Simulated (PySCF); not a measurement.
**CSe (SMILES [C][Se]): CCSD(T)/cc-pVTZ**

Aim: the energy change on altering one bond length of CSe at CCSD(T)/cc-pVTZ, from 2 runs. 

Program for the calculation: PySCF 2.14.0.

4 further runs of the same task are left out: 4 set aside as unsound or not needed. Runs told in other sessions of the task aren't counted.

### Step 1. The molecule

CSe has 2 atoms, charge 0, and is taken as a singlet. As SMILES, `[C][Se]`. Geometry: a GFN2-xTB relaxation, a rough one for these elements and not checked as a minimum.

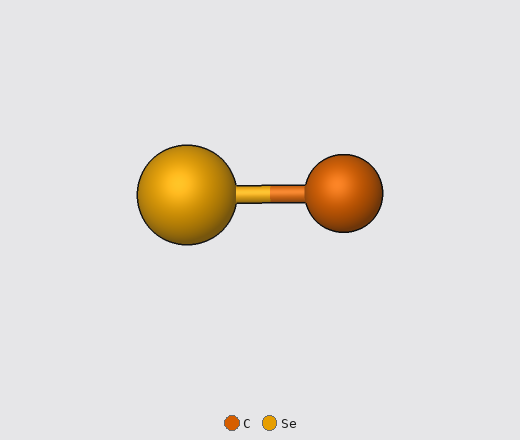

The structure, seen from a chosen angle (carbon orange, selenium amber).

### Step 2. A single-point energy at CCSD(T)/cc-pVTZ

input.py

```python
# CSe
from pyscf import gto, scf, cc

system = gto.Mole()
system.atom = '''
C      0.000000     0.000000     0.000000
Se     0.000000     0.000000     3.126098
'''
system.verbose = 4
system.spin = 0
system.basis = 'cc-pvtz'
system.max_memory = 1860
system.unit = 'bohr'
system.build()

calc0 = scf.RHF(system)
calc0.conv_tol = 1e-10
calc0.kernel()
if not calc0.converged:
    calc0 = calc0.newton().run(calc0.mo_coeff, calc0.mo_occ)

mycc = cc.CCSD(calc0, frozen=10)
mycc.kernel()
e_t = mycc.ccsd_t()
energy = mycc.e_tot + e_t
print('Final energy', energy)
```

On the command line:

```console
$ OMP_NUM_THREADS=1 python input.py
```

What it wrote:

```text
<dir> SyntaxWarning: invalid escape sequence '\W'
  S = {(paw_set(r)[0], bool(re.search(r"spin_orbit\W+true|paw_fr", str((r.get("files") or {}).get("input") or "")) or re.search("(?i)spin.orbit\W+(value\W+)?(true|yes)|value\W+spin-orbit", json.dumps(r.get("inputs"), default=str)))) for r in records}

PySCF version 2.14.0

[... 56 lines left out ...]
converged SCF energy = -2437.66962157845
[... 12 lines left out ...]
Init t2, MP2 energy = -2438.02423614932  E_corr(MP2) -0.354614570873767
[... 13 lines left out ...]
CCSD converged
[... 2 lines left out ...]
Final energy -2438.055394782758
```

It took 11 s on 1 thread of Arm Neoverse V1, shared host; peak memory 0.24 GiB.

### Step 3. The distorted shape, same level

input.py

```python
from pyscf import gto, scf, cc

mol = gto.M(
    atom='''
C      0.000000     0.000000    -0.468917
Se     0.000000     0.000000     3.126098
''',
    max_memory=1860,
    verbose=3,
    basis='cc-pvtz',
    charge=0,
    unit='bohr',
)

mf = scf.RHF(mol)
mf.conv_tol = 1e-10
mf.kernel()
if not mf.converged:
    mf = mf.newton().run(mf.mo_coeff, mf.mo_occ)

mycc = cc.CCSD(mf, frozen=10)
mycc.kernel()
e_t = mycc.ccsd_t()
energy = mycc.e_tot + e_t
print('E = %.10f Eh' % energy)
```

On the command line:

```console
$ OMP_NUM_THREADS=1 python input.py
```

What it wrote:

```text
<dir> SyntaxWarning: invalid escape sequence '\W'
  S = {(paw_set(r)[0], bool(re.search(r"spin_orbit\W+true|paw_fr", str((r.get("files") or {}).get("input") or "")) or re.search("(?i)spin.orbit\W+(value\W+)?(true|yes)|value\W+spin-orbit", json.dumps(r.get("inputs"), default=str)))) for r in records}
converged SCF energy = -2437.63066840516
E(CCSD) = -2438.0023634428  E_corr = -0.3716950376398745
CCSD(T) correction = -0.0301749601697404
E = -2438.0325384030 Eh
```

It took 11 s on 1 thread of Arm Neoverse V1, shared host; peak memory 0.25 GiB.

### Step 4. Summary of results

Level: CCSD(T)/cc-pVTZ, 10 core orbitals frozen.

```
                                                          quantity           value
                                         first shape: total energy  -2438.05539 Eh
                 first shape: dipole moment (Hartree–Fock density)          1.83 D
                  first shape: HOMO energy (Hartree–Fock orbitals)       -11.62 eV
                  first shape: LUMO energy (Hartree–Fock orbitals)         1.30 eV
                first shape: HOMO–LUMO gap (Hartree–Fock orbitals)        12.93 eV
         first shape: correlation energy (10 core orbitals frozen)      -385.8 mEh
                                       first shape: (T) correction      -23.39 mEh
                                        first shape: T1 diagnostic           0.021
                                     distorted shape: total energy  -2438.03254 Eh
             distorted shape: dipole moment (Hartree–Fock density)          0.56 D
              distorted shape: HOMO energy (Hartree–Fock orbitals)       -10.64 eV
              distorted shape: LUMO energy (Hartree–Fock orbitals)         0.35 eV
            distorted shape: HOMO–LUMO gap (Hartree–Fock orbitals)        10.99 eV
     distorted shape: correlation energy (10 core orbitals frozen)      -401.9 mEh
                                   distorted shape: (T) correction      -30.17 mEh
                                    distorted shape: T1 diagnostic           0.037
energy change with the C1–Se2 bond stretched from 1.654 to 1.902 Å        0.622 eV
```

With the C1–Se2 bond stretched from 1.654 to 1.902 Å the energy rises by 0.62 eV (60.0 kJ/mol). The first shape isn't relaxed at this level, so the change isn't measured from a minimum. The T1 diagnostic (first shape) of 0.021 is above the customary mark for such species, so a single reference may not serve. The triples (first shape) make up 6.1 % of the correlation energy. The T1 diagnostic (distorted shape) of 0.037 is above the customary mark for such species, so a single reference may not serve. The triples (distorted shape) make up 7.5 % of the correlation energy.
